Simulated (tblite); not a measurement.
# C3H5Al (SMILES [CH3][Al]1[CH]=[CH]1) at GFN1-xTB

Aim: the electronic atomisation energy of C3H5Al at GFN1-xTB, from 4 runs. 

The calculation is run with tblite 0.8.0.

14 further runs of the same task are left out: 14 set aside as unsound or not needed.

### Step 1. The molecule

C3H5Al: 9 atoms, total charge 0, spin state singlet. As SMILES, `[CH3][Al]1[CH]=[CH]1`. The shape was relaxed beforehand at GFN1-xTB.

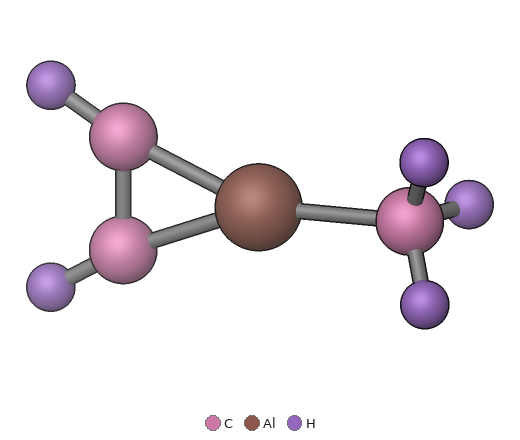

The structure, seen from a chosen angle (carbon pink, aluminium brown, hydrogen purple).

### Step 2. Vibrational wavenumbers at GFN1-xTB

Contents of geom.xyz:

```xyz
9
start geometry
C     -0.644282     1.475053    -1.136757
Al     0.017531    -0.004168    -0.012358
C      0.300435    -1.800785     0.583338
C      0.875089    -0.867112     1.466416
H     -0.722047     1.169848    -2.183273
H     -1.637671     1.775010    -0.791604
H      0.017223     2.342802    -1.074843
H      0.382923    -2.879661     0.784731
H      1.410809    -1.210977     2.364370
```

Contents of calc.py:

```python
"""GFN1-xTB harmonic vibrations"""
import json
import numpy as np
from tblite.interface import Calculator
from tblite.interface import symbols_to_numbers
from ase.data import atomic_masses

symbols = list(map(str, np.loadtxt("geom.xyz", skiprows=2, usecols=0, dtype=str, ndmin=1)))
numbers = np.array(symbols_to_numbers(symbols))
positions = np.loadtxt("geom.xyz", skiprows=2, usecols=(1, 2, 3), ndmin=2) / 0.52917721

tb = Calculator("GFN1-xTB", numbers, positions, charge=0, uhf=0)
tb.set("verbosity", 0)
tb.set("accuracy", 0.01)
sp = tb.singlepoint()
h = 0.005  # bohr
n = positions.size
H, D = np.zeros((n, n)), np.zeros((n, 3))
for a in range(n):
    g, d = [], []
    for sign in (1, -1):
        x = positions.ravel().copy()
        x[a] += sign * h
        tb.update(x.reshape(-1, 3))
        y = tb.singlepoint()
        g.append(y.get('gradient').ravel())
        d.append(y.get('dipole'))
    H[a], D[a] = (g[0] - g[1]) / (2 * h), (d[0] - d[1]) / (2 * h)
mass = np.repeat(atomic_masses[numbers], 3)
H = (H + H.T) / 2 / np.sqrt(np.outer(mass, mass))
# project out translations and rotations
com = positions - atomic_masses[numbers] @ positions / atomic_masses[numbers].sum()
T = [np.tile(v, len(numbers)) for v in np.eye(3)] + [np.cross(com, v).ravel() for v in np.eye(3)]
U, sv, _ = np.linalg.svd((np.array(T) * np.sqrt(mass)).T)
Q = U[:, (sv > 1e-3 * sv.max()).sum():]
w, V = np.linalg.eigh(Q.T @ H @ Q)
freq = np.sign(w) * np.sqrt(np.abs(w)) * 5140.487
inten = (((Q @ V).T / np.sqrt(mass)) @ D) ** 2
inten = inten.sum(axis=1) * 974.88
print(f"E = {sp.get('energy'):.8f} Eh, max gradient {np.abs(sp.get('gradient')).max():.2e} Eh/bohr")
print("mode   frequency/cm^-1   IR/(km/mol)")
for i, (v, s) in enumerate(zip(freq, inten), 1):
    print(f"{i:4d} {v:14.2f} {s:14.3f}")
zpe = freq[freq > 0].sum() / 2 / 219474.63
print(f"imaginary modes: {(freq < -10).sum()}, zero-point energy {zpe:.6f} Eh = {zpe * 2625.4996:.4f} kJ/mol")
out = {k: np.asarray(sp.get(k)).tolist() for k in ("energy", "gradient", "charges", "dipole", "orbital-energies", "orbital-occupations")}
out.update(symbols=symbols, positions=(positions * 0.529177210903).tolist(), frequencies=freq.tolist(), intensities=inten.tolist(), zpe=zpe)
json.dump(out, open("results.json", "w"))
```

Started as:

```
python calc.py
```

What it wrote:

```text
E = -10.15514981 Eh, max gradient 2.78e-05 Eh/bohr
mode   frequency/cm^-1   IR/(km/mol)
   1         -64.26         37.963
   2          24.34          7.128
   3          94.26         16.376
   4         446.79        142.584
   5         457.86          1.274
   6         515.77        162.103
   7         578.62        123.842
   8         610.56         41.910
   9         740.12        292.933
  10        1023.05          0.000
  11        1045.20          2.803
  12        1186.52          3.217
  13        1237.99         14.013
  14        1409.82          0.409
  15        1414.46          4.359
  16        1414.77          5.641
  17        2896.87        106.376
  18        2915.01         99.594
  19        2961.96         23.180
  20        3004.95         16.834
  21        3009.09         17.390
imaginary modes: 1, zero-point energy 0.061483 Eh = 161.4243 kJ/mol
```

It took 0.58 s on 1 thread of Intel Xeon at 2.70GHz, shared host.

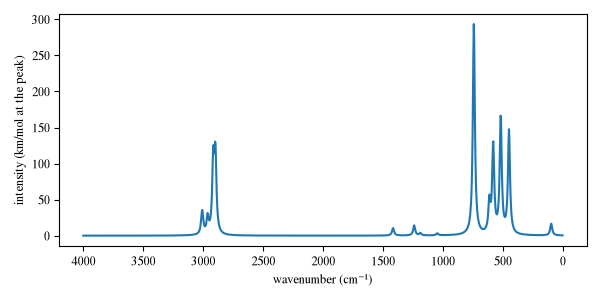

Harmonic infrared spectrum, unscaled, lines broadened by 10 cm⁻¹.

### Step 3. The Al atom: the energy at GFN1-xTB

Contents of job.py:

```python
import json
import numpy as np
from ase import Atoms
from ase.units import Bohr
from tblite.ase import TBLite
from ase.units import kcal, mol as mol_
from ase.units import Debye

atoms = Atoms(["Al"], positions=Bohr * np.array([
    [0.000000, 0.000000, 0.000000],
]))
start = atoms.get_positions()

atoms.calc = TBLite(
    method="GFN1-xTB",
    multiplicity=2,
    accuracy=0.1,
    spin_polarization=1.0,
)
print(f"Energy: {atoms.get_potential_energy() / (kcal / mol_):.6f} kcal/mol")
print(f"Dipole: {np.linalg.norm(atoms.get_dipole_moment()) / Debye:.4f} D")
for a, q in zip(atoms, atoms.get_charges()):
    print(f"{a.symbol}{a.index + 1} {q:+.4f}")
json.dump(dict(energy=atoms.get_potential_energy(), forces=atoms.get_forces().tolist(), dipole=atoms.get_dipole_moment().tolist(), charges=atoms.get_charges().tolist(),
               symbols=atoms.get_chemical_symbols(), start=start.tolist(), final=atoms.positions.tolist()), open("results.json", "w"))
```

Run the same way, it converges to -1.08458 Eh (log not shown).

### Step 4. The C atom: a single-point energy at GFN1-xTB

Contents of run.py:

```python
# GFN1-xTB single point with ASE
import json
import numpy as np
from ase import Atoms
from ase.units import Bohr
from tblite.ase import TBLite
from ase.units import kcal, mol as mol_
from ase.units import Debye

atoms = Atoms(["C"], positions=Bohr * np.array([
    [0.000000, 0.000000, 0.000000],
]))
start = atoms.get_positions()

atoms.calc = TBLite(
    method="GFN1-xTB",
    multiplicity=3,
    accuracy=0.1,
    spin_polarization=1.0,
    verbosity=0,
)
print(f"E: {atoms.get_potential_energy() / (kcal / mol_):.6f} kcal/mol")
print(f"Dipole: {np.linalg.norm(atoms.get_dipole_moment()) / Debye:.4f} D")
for a, q in zip(atoms, atoms.get_charges()):
    print(f"{a.symbol}{a.index + 1} {q:+.4f}")
json.dump(dict(energy=atoms.get_potential_energy(), forces=atoms.get_forces().tolist(), dipole=atoms.get_dipole_moment().tolist(), charges=atoms.get_charges().tolist(),
               symbols=atoms.get_chemical_symbols(), start=start.tolist(), final=atoms.positions.tolist()), open("results.json", "w"))
```

Run the same way, it converges to -1.78467 Eh (log not shown).

### Step 5. The H atom: a single-point energy at GFN1-xTB

Contents of start.xyz:

```xyz
1

H      0.000000     0.000000     0.000000
```

Contents of calc.py:

```python
import json
import numpy as np
from tblite.interface import Calculator
from tblite.interface import symbols_to_numbers

symbols = list(map(str, np.loadtxt("start.xyz", skiprows=2, usecols=0, dtype=str, ndmin=1)))
numbers = np.array(symbols_to_numbers(symbols))
positions = np.loadtxt("start.xyz", skiprows=2, usecols=(1, 2, 3), ndmin=2) / 0.5291772

calc = Calculator("GFN1-xTB", numbers, positions, charge=0, uhf=1)
calc.set("verbosity", 0)
calc.set("accuracy", 0.1)
calc.add("spin-polarization", 1.0)
res = calc.singlepoint()

print(f"E(total): {res.get('energy'):.8f} Eh")
eps = np.atleast_2d(res.get("orbital-energies")) * 27.211386
occ = np.atleast_2d(res.get("orbital-occupations"))
filled = occ.sum(axis=0) if eps.shape[0] == 1 else occ[0]
homo = np.nonzero(filled > 0.5)[0].max()
print(f"HOMO {eps[0, homo]:.4f} eV")
if homo + 1 < eps.shape[1]:
    print(f"LUMO {eps[0, homo + 1]:.4f} eV, gap {eps[0, homo + 1] - eps[0, homo]:.4f} eV")
mu = res.get("dipole") * 2.541746
print(f"dipole: {np.linalg.norm(mu):.4f} D, components " + " ".join(f"{c:.4f}" for c in mu))
q = res.get("charges")
print("Charges:", " ".join(f"{s}{i + 1}={c:+.4f}" for i, (s, c) in enumerate(zip(symbols, q))))
out = {k: np.asarray(res.get(k)).tolist() for k in ("energy", "gradient", "charges", "dipole", "orbital-energies", "orbital-occupations")}
out.update(symbols=symbols, positions=(positions * 0.529177210903).tolist())
json.dump(out, open("results.json", "w"))
```

Run the same way, it converges to -0.43724 Eh (log not shown).

### Step 6. Outcome

Level: GFN1-xTB.

```
                                     quantity                 value
                       molecule: total energy          -10.15515 Eh
                      molecule: dipole moment                3.98 D
                        molecule: HOMO energy              -9.67 eV
                        molecule: LUMO energy              -7.08 eV
                      molecule: HOMO–LUMO gap               2.59 eV
           molecule: largest force on an atom            0.002 eV/Å
         molecule: lowest harmonic wavenumber  64i cm⁻¹ (imaginary)
        molecule: highest harmonic wavenumber             3009 cm⁻¹
                        Al atom: total energy           -1.08458 Eh
                       Al atom: dipole moment                0.00 D
            Al atom: largest force on an atom            0.000 eV/Å
                         C atom: total energy           -1.78467 Eh
                        C atom: dipole moment                0.00 D
             C atom: largest force on an atom            0.000 eV/Å
                         H atom: total energy           -0.43724 Eh
                        H atom: dipole moment                0.00 D
H atom: HOMO energy (as the program lists it)             -12.87 eV
             H atom: largest force on an atom            0.000 eV/Å
                electronic atomisation energy             41.643 eV
```

Taking the molecule apart into free atoms costs 41.64 eV (960 kcal/mol), before zero-point energy and without spin-orbit coupling. Tight-binding and semi-empirical models aren't fitted to free atoms, so this value can be far from the true one. 1 mode is imaginary (lowest 64i cm⁻¹): a first-order saddle point. Mulliken charges (molecule) run from -0.17 on C4 to +0.31 on Al2.
